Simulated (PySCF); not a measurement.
## Geometry relaxation, with input and output: C$_{3}$H$_{7}$FSi

System: C$_{3}$H$_{7}$FSi.
Method: PBE0-D3(BJ)/def2-SVP geometry optimisation, gas phase (PySCF 2.14.0).

It belongs to a series of runs on one base structure; here: constitutional isomer.

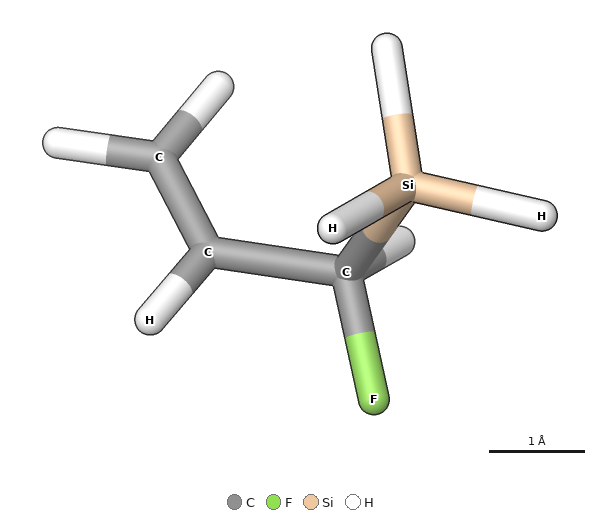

Fig. 1: The starting structure (stick view, seen at a tilt). Bond lengths as drawn: C–C 1.29 to 1.48 Å, C–F 1.39 Å, C–H 1.07 to 1.10 Å, C–Si 1.95 Å and H–Si 1.45 to 1.48 Å.

Results in brief

```json
{"quantity": "outcome", "value": "converged"}
{"quantity": "total energy", "value": "−507.207540 hartree"}
{"quantity": "dipole moment", "value": "1.57 D"}
{"quantity": "point group", "value": "C1"}
{"quantity": "hardware", "value": "1 CPU thread, shared host"}
{"quantity": "wall time", "value": "39 s"}
{"quantity": "peak memory", "value": "0.44 GiB"}
```

Input
```
{"job": {"xc": "PBE0", "basis": "def2-SVP", "d3": "d3bj", "grid": 1, "shake": 0.01, "kind": "geom"}, "charge": 0, "multiplicity": 1}
C     -1.705360     0.572850     0.750630
C     -1.052740    -0.408960     0.216210
C     -0.012620    -0.253910    -0.825140
F      0.113570    -1.404670    -1.594160
Si     1.746490     0.014910    -0.035560
H     -2.458930     0.448900     1.519830
H     -1.566300     1.613400     0.422630
H     -1.190550    -1.416240     0.543660
H     -0.241070     0.560820    -1.495630
H      2.015990    -1.107590     0.874260
H      1.666200     1.276930     0.723770
H      2.725010     0.075260    -1.109530
```

The first line tells a small driver script what to run in PySCF; the rest is the geometry in Å.

Command:
```bash
OMP_NUM_THREADS=1 python <driver script> task.json out
```

Log
```
step   0  E = -507.20232915  max force = 0.046833
step   1  E = -507.20725024  max force = 0.004664
step   2  E = -507.20737732  max force = 0.001400
step   3  E = -507.20740549  max force = 0.001272
step   4  E = -507.20743894  max force = 0.001498
step   5  E = -507.20747593  max force = 0.001053
step   6  E = -507.20752765  max force = 0.001159
step   7  E = -507.20753692  max force = 0.000619
step   8  E = -507.20754043  max force = 0.000164
optimisation converged
```

Trajectory as extended XYZ (Å, eV, eV/Å), 9 frames, from step=0 to step=8
```
12
Properties=species:S:1:pos:R:3:forces:R:3 step=0 energy=-13801.67837
C    -1.7054    0.5728    0.7506   -1.3852   2.4083   0.8061
C    -1.0527   -0.4090    0.2162    1.2769  -1.1091  -1.2734
C    -0.0126   -0.2539   -0.8251    1.1234  -0.5938   0.4285
F     0.1136   -1.4047   -1.5942   -0.2059  -0.1532  -0.0308
Si    1.7465    0.0149   -0.0356   -1.2399   0.0465  -0.0462
H    -2.4589    0.4489    1.5198   -0.1070  -0.2154   0.3207
H    -1.5663    1.6134    0.4226    0.0530  -0.1333  -0.0291
H    -1.1905   -1.4162    0.5437   -0.1848  -1.0202   0.3520
H    -0.2411    0.5608   -1.4956   -0.1845   0.7130  -0.4666
H     2.0160   -1.1076    0.8743    0.1290  -0.3200   0.2335
H     1.6662    1.2769    0.7238    0.1545   0.3262   0.1838
H     2.7250    0.0753   -1.1095    0.5703   0.0511  -0.4785
12
Properties=species:S:1:pos:R:3:forces:R:3 step=1 energy=-13801.81228
C    -1.6271    0.6500    0.8885    0.1864  -0.2219  -0.1580
C    -0.9478   -0.3579    0.3300   -0.1251   0.0648   0.1459
C     0.0942   -0.2140   -0.7260   -0.1495   0.2399  -0.1421
F     0.1157   -1.3457   -1.5255    0.0564  -0.0850  -0.0412
Si    1.8311    0.0185    0.0432    0.1397  -0.0059  -0.0230
H    -2.3292    0.4750    1.7026   -0.0703  -0.0067   0.0784
H    -1.4911    1.6818    0.5558   -0.0151   0.0848  -0.0167
H    -1.0935   -1.3895    0.6818    0.0256   0.0956  -0.0148
H    -0.1337    0.6583   -1.3770    0.0629  -0.1271   0.1485
H     2.1204   -1.1270    0.9541   -0.0099  -0.0026   0.0094
H     1.8601    1.3000    0.8098   -0.0483  -0.0047   0.0081
H     2.8702    0.0753   -1.0312   -0.0528  -0.0311   0.0055
12
Properties=species:S:1:pos:R:3:forces:R:3 step=2 energy=-13801.81574
C    -1.6280    0.6518    0.8878    0.0188  -0.0188  -0.0412
C    -0.9449   -0.3513    0.3328   -0.0045  -0.0221   0.0028
C     0.0942   -0.2100   -0.7274   -0.0526   0.0720   0.0014
F     0.1207   -1.3445   -1.5261    0.0037  -0.0175  -0.0138
Si    1.8340    0.0136    0.0412    0.0452  -0.0044  -0.0015
H    -2.3270    0.4729    1.7078   -0.0011   0.0164   0.0000
H    -1.5084    1.6860    0.5479   -0.0087  -0.0003   0.0123
H    -1.0822   -1.3791    0.6910    0.0157   0.0058   0.0179
H    -0.1277    0.6615   -1.3720    0.0122  -0.0165   0.0188
H     2.1166   -1.1331    0.9533   -0.0043   0.0044   0.0032
H     1.8566    1.2952    0.8078   -0.0119  -0.0028   0.0056
H     2.8653    0.0620   -1.0381   -0.0125  -0.0163  -0.0052
12
Properties=species:S:1:pos:R:3:forces:R:3 step=3 energy=-13801.81650
C    -1.6272    0.6529    0.8824   -0.0654   0.0261   0.0366
C    -0.9430   -0.3544    0.3389    0.0336   0.0262  -0.0479
C     0.0914   -0.2061   -0.7242    0.0222  -0.0564   0.0405
F     0.1190   -1.3385   -1.5277   -0.0053  -0.0007  -0.0189
Si    1.8355    0.0100    0.0403   -0.0117  -0.0024  -0.0034
H    -2.3247    0.4866    1.7071    0.0141   0.0029  -0.0103
H    -1.5126    1.6836    0.5294   -0.0005  -0.0142   0.0025
H    -1.0707   -1.3791    0.7075    0.0087  -0.0057   0.0199
H    -0.1310    0.6668   -1.3630   -0.0105   0.0276  -0.0175
H     2.1160   -1.1404    0.9483   -0.0006   0.0029   0.0025
H     1.8578    1.2883    0.8124    0.0086  -0.0011   0.0004
H     2.8588    0.0555   -1.0453    0.0068  -0.0050  -0.0044
12
Properties=species:S:1:pos:R:3:forces:R:3 step=4 energy=-13801.81741
C    -1.6386    0.6558    0.8812   -0.0517   0.0770   0.0157
C    -0.9386   -0.3438    0.3440    0.0310  -0.0395  -0.0256
C     0.0925   -0.1998   -0.7222    0.0421  -0.0653   0.0522
F     0.1141   -1.3335   -1.5261   -0.0196   0.0180   0.0021
Si    1.8425    0.0020    0.0361   -0.0576  -0.0003  -0.0048
H    -2.3302    0.4878    1.7106    0.0172  -0.0196  -0.0138
H    -1.5444    1.6853    0.5196    0.0098  -0.0057  -0.0081
H    -1.0504   -1.3651    0.7259    0.0033  -0.0227   0.0214
H    -0.1267    0.6729   -1.3607   -0.0146   0.0522  -0.0331
H     2.1135   -1.1487    0.9464    0.0020  -0.0007   0.0012
H     1.8767    1.2808    0.8072    0.0223   0.0009  -0.0066
H     2.8589    0.0312   -1.0561    0.0156   0.0057  -0.0006
12
Properties=species:S:1:pos:R:3:forces:R:3 step=5 energy=-13801.81842
C    -1.6484    0.6622    0.8758   -0.0404   0.0202   0.0226
C    -0.9346   -0.3357    0.3531    0.0314  -0.0187  -0.0233
C     0.0922   -0.1943   -0.7168    0.0362  -0.0504   0.0131
F     0.1040   -1.3267   -1.5238   -0.0149   0.0201   0.0093
Si    1.8480   -0.0069    0.0314   -0.0542  -0.0046  -0.0037
H    -2.3327    0.4890    1.7097   -0.0008   0.0100  -0.0036
H    -1.5737    1.6884    0.5006    0.0145  -0.0127  -0.0103
H    -1.0310   -1.3524    0.7526    0.0000  -0.0075   0.0147
H    -0.1264    0.6810   -1.3536   -0.0074   0.0327  -0.0115
H     2.1120   -1.1596    0.9413    0.0028  -0.0029   0.0002
H     1.9019    1.2708    0.8031    0.0201   0.0036  -0.0106
H     2.8579    0.0090   -1.0673    0.0127   0.0102   0.0029
12
Properties=species:S:1:pos:R:3:forces:R:3 step=6 energy=-13801.81983
C    -1.6682    0.6711    0.8658    0.0128  -0.0167  -0.0185
C    -0.9259   -0.3238    0.3753   -0.0236   0.0062   0.0415
C     0.0906   -0.1845   -0.7032    0.0049  -0.0037  -0.0596
F     0.0807   -1.3109   -1.5201   -0.0024   0.0181   0.0192
Si    1.8578   -0.0260    0.0208   -0.0095  -0.0159   0.0061
H    -2.3457    0.5128    1.7078   -0.0025  -0.0060   0.0053
H    -1.6215    1.6832    0.4509    0.0083   0.0053  -0.0093
H    -0.9918   -1.3288    0.8112   -0.0015   0.0141  -0.0043
H    -0.1285    0.6989   -1.3321    0.0074  -0.0184   0.0300
H     2.1124   -1.1850    0.9257    0.0021  -0.0030  -0.0028
H     1.9556    1.2474    0.7951    0.0034   0.0081  -0.0124
H     2.8538   -0.0294   -1.0911    0.0006   0.0117   0.0048
12
Properties=species:S:1:pos:R:3:forces:R:3 step=7 energy=-13801.82008
C    -1.6709    0.6748    0.8625    0.0076  -0.0145  -0.0055
C    -0.9249   -0.3216    0.3818   -0.0094   0.0117   0.0162
C     0.0896   -0.1848   -0.6994    0.0010  -0.0096  -0.0318
F     0.0739   -1.3094   -1.5180   -0.0022   0.0085   0.0107
Si    1.8595   -0.0314    0.0184    0.0023  -0.0094   0.0077
H    -2.3479    0.5211    1.7059   -0.0032   0.0032   0.0038
H    -1.6263    1.6830    0.4377    0.0011   0.0026  -0.0032
H    -0.9872   -1.3230    0.8258   -0.0012   0.0064  -0.0024
H    -0.1293    0.7006   -1.3246    0.0053  -0.0089   0.0129
H     2.1153   -1.1921    0.9211    0.0014  -0.0006  -0.0025
H     1.9652    1.2421    0.7914   -0.0017   0.0050  -0.0065
H     2.8523   -0.0344   -1.0964   -0.0011   0.0057   0.0006
12
Properties=species:S:1:pos:R:3:forces:R:3 step=8 energy=-13801.82018
C    -1.6713    0.6791    0.8607    0.0024  -0.0010   0.0003
C    -0.9246   -0.3196    0.3863    0.0015   0.0053  -0.0031
C     0.0888   -0.1873   -0.6970   -0.0026  -0.0084   0.0028
F     0.0679   -1.3115   -1.5151   -0.0025  -0.0012   0.0018
Si    1.8604   -0.0363    0.0167    0.0053   0.0010   0.0038
H    -2.3484    0.5309    1.7051   -0.0002   0.0041  -0.0001
H    -1.6265    1.6843    0.4286   -0.0025   0.0005   0.0015
H    -0.9867   -1.3183    0.8357    0.0002  -0.0010   0.0014
H    -0.1287    0.6992   -1.3203    0.0022   0.0007  -0.0049
H     2.1189   -1.1972    0.9183    0.0010   0.0010  -0.0008
H     1.9687    1.2387    0.7872   -0.0035  -0.0001  -0.0004
H     2.8508   -0.0371   -1.1001   -0.0013  -0.0009  -0.0022
```

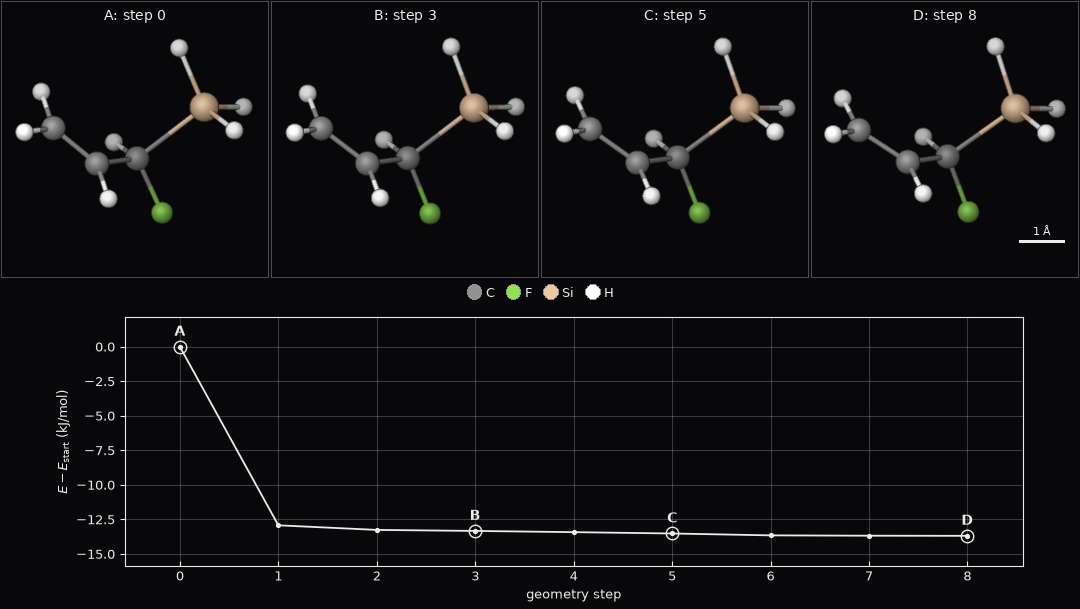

Fig. 2: Frames of the relaxation (ball-and-stick view, seen at a tilt) above the curves, on which the letters mark them (steps are counted from 0).

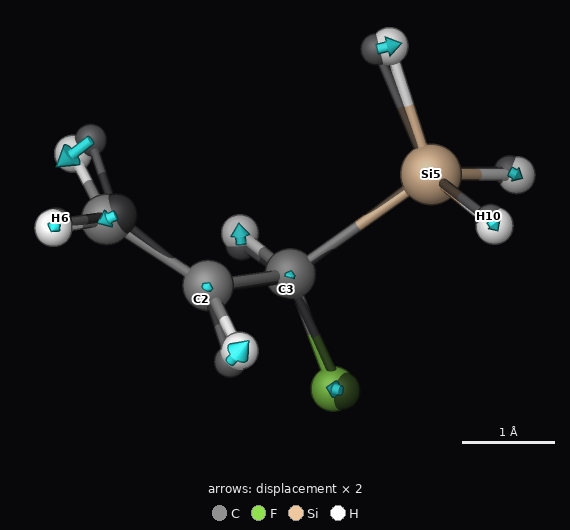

Fig. 3: Start (faint) and end (solid) with the displacements as teal arrows, magnified 2 times (ball-and-stick view, seen at a tilt). The two geometries are laid on each other by the best rigid fit. The energy falls by 13.7 kJ/mol in 8 geometry steps. Largest force component: 2.4 eV/Å at the start, 0.0084 eV/Å at the end. The atom that moves furthest after the best rigid fit is H7 (0.26 Å). By element the largest moves are H 0.26 Å, C 0.12 Å, F 0.10 Å, Si 0.04 Å. Distances before and after: C1–C2 1.294 → 1.334 Å, Si5–H12 1.454 → 1.493 Å, C3–Si5 1.947 → 1.916 Å, C2–H8 1.068 → 1.097 Å. Among the angles that change: H6–C1–H7 114.1° → 117.1°, C3–Si5–H11 106.1° → 109.1°, H11–Si5–H12 112.4° → 109.8°. (Atoms are counted from 1 in the order of the input.)

Hardware used: one thread of Arm Neoverse V1. The machine was shared with other jobs.
